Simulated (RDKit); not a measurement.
# Run report: C$_{2}$H$_{4}$O$_{2}$SSi, property calculation

C$_{2}$H$_{4}$O$_{2}$SSi, SMILES O=C1OC[SiH2]S1, computed with GASTEIGER (RDKit 2026.09.1).

The geometry: force field.

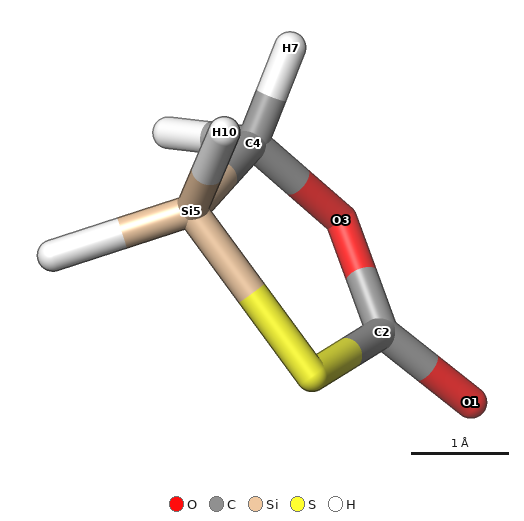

**Figure 1.** The input geometry (stick view, seen at a tilt; atoms are numbered from 1 in the order of the input). Bond lengths as drawn: C–H 1.06 to 1.13 Å, C–O 1.28 to 1.42 Å, C–S 1.79 Å, C–Si 1.82 Å, H–Si 1.47 to 1.50 Å and S–Si 2.12 Å.

**Results in brief**

```tsv
quantity	value
outcome	converged
hardware	1 thread of Arm Neoverse N1, 54 GiB of memory available, shared host
peak memory	0.074 GiB
```

**Notes**

Settings noted for this run: niter.

**Input (job.py)**
```python
import json
import numpy as np
from rdkit import Chem
from rdkit.Chem import AllChem
from rdkit.Chem import rdDetermineBonds

molecule = Chem.MolFromXYZFile("mol.xyz")
rdDetermineBonds.DetermineBonds(molecule, charge=0)
print("perceived SMILES:", Chem.MolToSmiles(Chem.RemoveHs(molecule)))
symbols = [a.GetSymbol() for a in molecule.GetAtoms()]
start = molecule.GetConformer().GetPositions().copy()

AllChem.ComputeGasteigerCharges(molecule, nIter=24)
q = np.array([a.GetDoubleProp("_GasteigerCharge") for a in molecule.GetAtoms()])
for a, c in zip(molecule.GetAtoms(), q):
    print(f"{a.GetSymbol():<2}{a.GetIdx() + 1:<3} {str(a.GetHybridization()):<6} {c:+.4f}")
print(f"sum {q.sum():+.4f}")
if not np.isfinite(q).all():
    raise ValueError("no Gasteiger parameters for some atoms")
json.dump(dict(symbols=symbols, start=start.tolist(), charges_other=q.tolist()), open("results.json", "w"))
```

**File mol.xyz**
```
10

O      1.058700    -1.902300     2.080900
C      0.593900    -1.052700     1.247000
O      0.146900    -1.462500    -0.007500
C     -0.217900    -0.427800    -0.901800
Si    -0.240200     1.260800    -0.216800
S      0.540800     0.682100     1.667600
H      0.349300    -0.504800    -1.797700
H     -1.274500    -0.695900    -1.188900
H     -1.585100     1.889100     0.004500
H      0.711200     2.162800    -0.884300
```

Run as:
```bash
python job.py
```

**What the program printed**
```
perceived SMILES: O=C1OC[SiH2]S1
O 1   SP2    -0.2391
C 2   SP2    +0.3600
O 3   SP2    -0.4614
C 4   SP3    +0.0864
Si5   SP3    +0.1434
S 6   SP3    -0.0748
H 7   S      +0.0669
H 8   S      +0.0669
H 9   S      +0.0258
H 10  S      +0.0258
sum +0.0000
```

Run time: the RDKit run behind this (10 atoms in its input) took 0.38 s (wall time) on one thread of Arm Neoverse N1. The machine was shared with other jobs.
